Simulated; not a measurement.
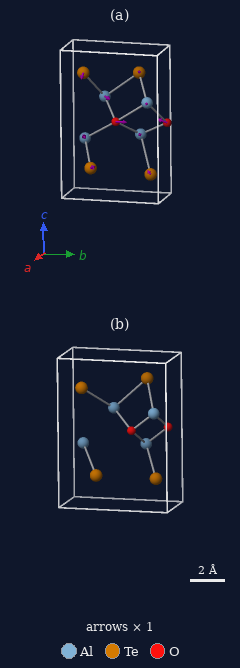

The structure of crystalline Al2Te2O (a generated structure, set up in P1) (coarse preliminary run) before (top) and after (bottom) a relaxation, at one scale. The purple arrows give the displacements (the part carried along by the change of the cell is left out), at their true length.

The picture is a ball-and-stick view of the cell of the calculation, seen slightly off an axis.

The calculation used an electronic-structure code, DFT PBE+D3(BJ), scalar-relativistic, plane waves, PAW. (plane-wave cutoff 420 eV; k-point mesh 6 × 4 × 4; occupations gaussian; smearing width 0.2 eV; no spin polarisation; cell and atoms relaxed; force threshold 0.025 eV/Å; at most 60 steps)

### Summarise the run.

The run was cut off at its time limit before the relaxation converged, so the last structure is only a point on the way. The largest move relative to the cell is that of an O atom, 0.72 Å along +b. By element the largest moves are O 0.72 Å, Al 0.51 Å, Te 0.47 Å. The volume changes by +15.9 %, with a 3.481 → 3.611 Å (+3.7 %), b 6.000 → 6.657 Å (+11.0 %), c 9.165 → 9.248 Å (+0.9 %), β 87.6° → 87.8°, γ 89.6° → 94.0°. Near-neighbour distances that change, for instance: Al–O 2.355 → 3.358 Å, Te–Te 3.267 → 4.156 Å, Te–Te 3.502 → 4.219 Å, Al–O 2.294 → 1.749 Å. Bond angles that change, for instance: O–Al–O 102.0° → 70.9°, Al–O–Al 80.2° → 105.4°, Al–O–Al 174.3° → 150.7°. The space group stays P1 (No. 1). The energy falls by 4.026 eV per cell of the calculation in 4 geometry steps. Largest force component: 4.3 eV/Å at the start, 1.6 eV/Å at the end. The pressure goes from 9.47 to −1.34 GPa.

Time and hardware: the PBE+D3(BJ) cell relaxation behind this (10 atoms in its input) was stopped at its time limit after 5.1 min of wall time on one thread of Arm Neoverse V2, with a peak memory of 0.64 GiB. Launch command: `dft run input.yaml --threads 1 --pin off --max-ram 2048MiB --backend cpu --events-out ev --progress --plain --runs-dir out`. The host was shared, so the time is rough. The program was a development build.
